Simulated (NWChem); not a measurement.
# Single-point calculation of CH₂AlN (charge +1)

- system: CH₂AlN, charge +1, multiplicity 2
- method: M06-2X/aug-cc-pVDZ, UKS (NWChem 7.3.0)

The geometry is that of the parent species in another charge or spin state. The geometry comes from this level: PBE0-D4/def2-TZVP.

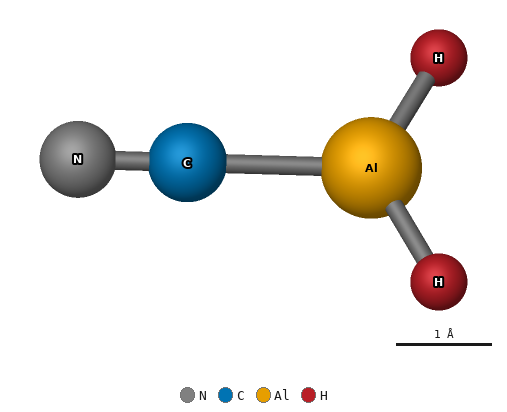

**Figure 1.** The structure as given in the input (ball-and-stick view, seen at a tilt). Sticks mark near contacts. Bond lengths as drawn: Al–C 1.94 Å, Al–H 1.57 Å and C–N 1.15 Å.

Input
```python
from ase import Atoms
from ase.calculators.nwchem import NWChem

mol = Atoms(['N', 'C', 'Al', 'H', 'H'], positions=[
    [1.382300, -1.346000, 1.394200],
    [0.714200, -0.698000, 0.711800],
    [-0.407200, 0.390000, -0.434600],
    [-1.629700, -0.322900, -1.120200],
    [-0.009700, 1.903200, -0.592600],
])

calc = NWChem(
    label='ch2aln',
    theory='dft',
    memory='2200 mb',
    basis='aug-cc-pVDZ',
    basispar='spherical bse',
    charge=1,
    dft={'xc': 'm06-2x', 'mult': '2', 'grid': 'fine', 'convergence': 'energy 1e-08', 'iterations': '100', 'mulliken': None},
    task='energy',
)
mol.calc = calc

print("Total energy (eV):", round(mol.get_potential_energy(), 6))
```

File ch2aln.nwi
```
title "ch2aln"

permanent_dir ch2aln

scratch_dir ch2aln

start ch2aln

geometry units angstrom nocenter noautosym noautoz
  N  1.3823000000000001e+00 -1.3460000000000001e+00 1.3942000000000001e+00
  C  7.1419999999999995e-01 -6.9799999999999995e-01 7.1179999999999999e-01
  Al -4.0720000000000001e-01 3.9000000000000001e-01 -4.3459999999999999e-01
  H  -1.6296999999999999e+00 -3.2290000000000002e-01 -1.1202000000000001e+00
  H  -9.7000000000000003e-03 1.9032000000000000e+00 -5.9260000000000002e-01
end

charge 1

memory 2200 mb

basis spherical bse noprint
   * library aug-cc-pVDZ
end

dft
  xc m06-2x
  mult 2
  grid fine
  convergence energy 1e-08
  iterations 100
  mulliken
end

task dft energy
```

Launch command:
```bash
export ASE_NWCHEM_COMMAND="nwchem PREFIX.nwi > PREFIX.nwo"
python run.py
```

The program's output
```
Total energy (eV): -9142.575268
```

Results in brief

```tsv
quantity	value
outcome	converged
total energy	−335.983447 hartree
basis functions	91
⟨S²⟩	0.777
hardware	1 thread of Intel Xeon (Sapphire Rapids), 16 GiB of memory available, shared host
wall time	49 s
peak memory	0.11 GiB
```
